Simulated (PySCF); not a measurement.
## Electronic structure of GeBr (doublet) in real space

```csv
atom,x (Å),y (Å),z (Å)
Ge,0.0000,0.0000,-1.2041
Br,0.0000,0.0000,1.1279
```

These are results of PBE0/def2-TZVPP, non-relativistic Hamiltonian with scalar-relativistic core potentials where named, at a bond length of 2.332 Å in PySCF, not measurements.

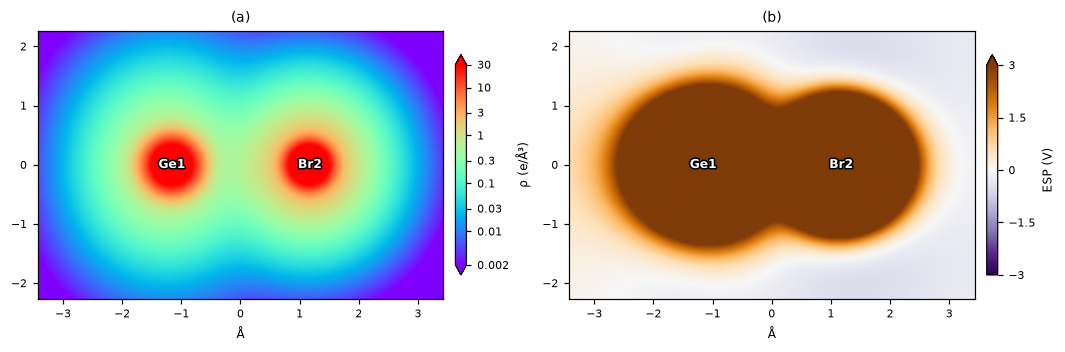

Figure 1. (a) electron density; (b) electrostatic potential on a plane that holds the molecular axis.

### Describe what can be read from this map.

The section cuts through Ge and Br sites. Ge–Br (2.33 Å): the density is about 0.64 e/Å³ at the midpoint. In this plane, outside the dense part of the molecule, the potential is most negative (−0.5 V) near Br2.

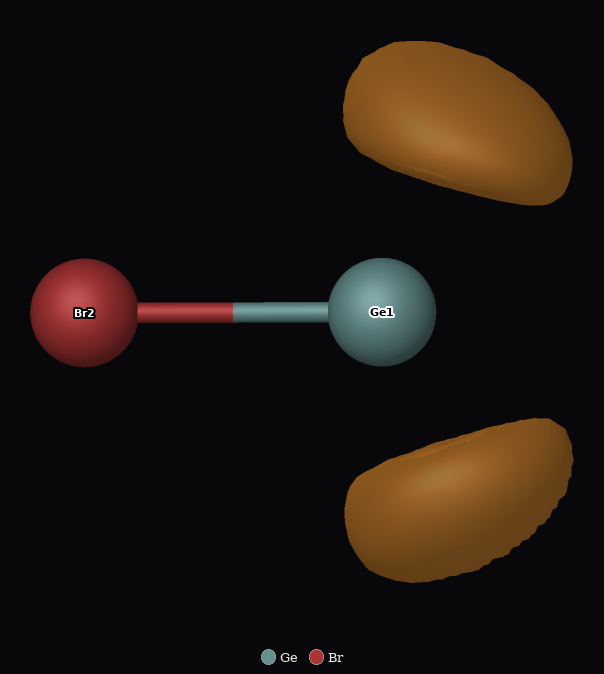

Figure 2. Isosurface of the ELF at 0.9 (orange), seen from one side. Only the valence region is drawn (cores and ρ < 0.01 e/Å³ removed).

### What do the ELF domains correspond to?

The surface consists of two lobes on Ge, pointing away from the bonds (non-bonding electrons). Along the contacts the grid gives the following. Ge–Br (2.33 Å): the ELF peaks at about 0.75 in the valence shell of Br, 1.0 Å from its nucleus, and is about 0.65 at the midpoint.

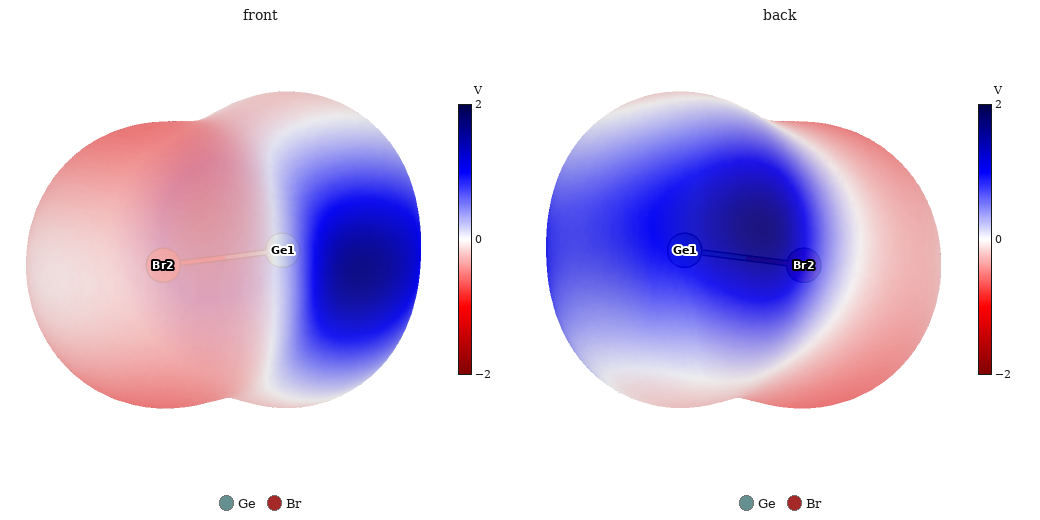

Figure 3. The molecular electrostatic potential painted on the density surface at 0.001 e/bohr³, seen from the front and from behind; red is negative and blue positive.

### Where is the surface potential most negative and most positive?

The most negative region (about −0.5 V) lies over Br2, the most positive (about +1.7 V) over Ge1.
